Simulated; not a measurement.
# U-r2SCAN0/3-21G run of NH (imidogen)

Aim: the electronic atomisation energy of NH (imidogen) at U-r2SCAN0/3-21G, from 3 runs. 

Program for the calculation: unnamed code.

56 further runs of the same task are left out: 56 set aside as unsound or not needed.

### 1 The molecule

NH: 2 atoms, total charge 0, spin state triplet. As SMILES, `[NH]`. Geometry: the measured bond length.

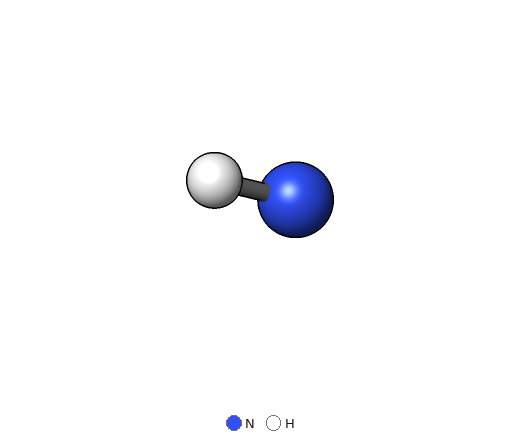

The structure, seen from a chosen angle (nitrogen blue, hydrogen white).

### 2 A single-point energy at U-r2SCAN0/3-21G

molecule.yaml

```yaml
crystal:
  periodic: [false, false, false]
  atoms:
    - {symbol: N, position_ang: [0.000000, 0.000000, 0.000000]}
    - {symbol: H, position_ang: [0.000000, 0.000000, 1.036210]}
basis:
  gaussian:
    orbitals: 3-21G.json
accuracy: high
magnetization:
  spin_polarized: true
  initial_magnetization: 2
hamiltonian:
  xc: {name: r2SCAN0}
```

The basis set 3-21G is read from a file made from the Basis Set Exchange's data (not shown).

On the command line:

```
$ dft run molecule.yaml --threads 1 --pin off --max-ram 2610MiB --events-out events.jsonl --progress --plain --runs-dir runs
```

Output:

```text
Warning: RAYON_NUM_THREADS=1 ignored (pool sized by the plan → 1); use --threads N
Functional definition: r2SCAN0
  name "r2SCAN0"
  parameter a = 0.25
  parameter k0 = 0.174
  parameter k1 = 0.065
  parameter a1 = 4.9479
  exchange = (1 - a)*r2scan_x(k0 = k0, k1 = k1, a1 = a1) + a*exact_x
  correlation = r2scan_c
210 factors; integrals over basis functions are off by at most 6.8e-9 eV
mean field evaluation 1: about -1493.1511 eV, gradient 8.2e0 eV
mean field evaluation 2: about -1493.3442 eV, gradient 5.0e0 eV
mean field evaluation 4: about -1493.4487 eV, gradient 3.9e-1 eV
mean field evaluation 8: about -1493.4448 eV, gradient 5.0e-3 eV
mean field evaluation 16: about -1493.4448 eV, gradient 2.1e-7 eV
mean field -1493.44475446 eV, -54.8830824332 hartree, gradient 1.7e-8 eV, S^2 2.006412; 0 other end points of the search recorded, 0 dependent functions left out
reference -1493.44475472 eV, -54.8830824428 hartree; 5, 3 occupied and 6, 8 virtual orbitals, 210 factors
Total energy: -1493.44475472 eV, -54.8830824428 hartree
```

It took 1.2 s on 1 thread of Arm Neoverse V1, shared host; peak memory 0.11 GiB.

### 3 The H atom

job.yaml

```yaml
crystal:
  periodic: [false, false, false]
  atoms:
    - {symbol: H, position_ang: [0.000000, 0.000000, 0.000000]}
basis:
  gaussian:
    orbitals: 3-21G.json
magnetization:
  spin_polarized: true
  initial_magnetization: 1
accuracy: high
hamiltonian:
  xc: {name: r2SCAN0}
```

The basis set 3-21G is read from a file made from the Basis Set Exchange's data (not shown).

Run the same way, it converges to -0.49577 Eh (log not shown).

### 4 The N atom at the same level

job.yaml

```yaml
crystal:
  periodic: [false, false, false]
  atoms:
    - {symbol: "N", position_ang: [0.000000, 0.000000, 0.000000]}
basis:
  gaussian:
    orbitals: 3-21G.json
magnetization:
  spin_polarized: true
  initial_magnetization: 3
hamiltonian:
  xc: {name: r2SCAN0}
accuracy: high
```

The basis set 3-21G is read from a file made from the Basis Set Exchange's data (not shown).

Run the same way, it converges to -54.27859 Eh (log not shown).

### 5 Outcome

Level: U-r2SCAN0/3-21G.

| quantity | value |
| --- | --- |
| molecule: total energy | -54.88308 Eh |
| molecule: ⟨S²⟩ | 2.006 |
| H atom: total energy | -0.49577 Eh |
| H atom: ⟨S²⟩ | 0.750 |
| N atom: total energy | -54.27859 Eh |
| N atom: ⟨S²⟩ | 3.751 |
| electronic atomisation energy | 2.959 eV |

What this shows: Taking the molecule apart into free atoms costs 2.96 eV (68 kcal/mol), before zero-point energy and without spin-orbit coupling. The basis has no polarisation functions, which makes bonds too weak.
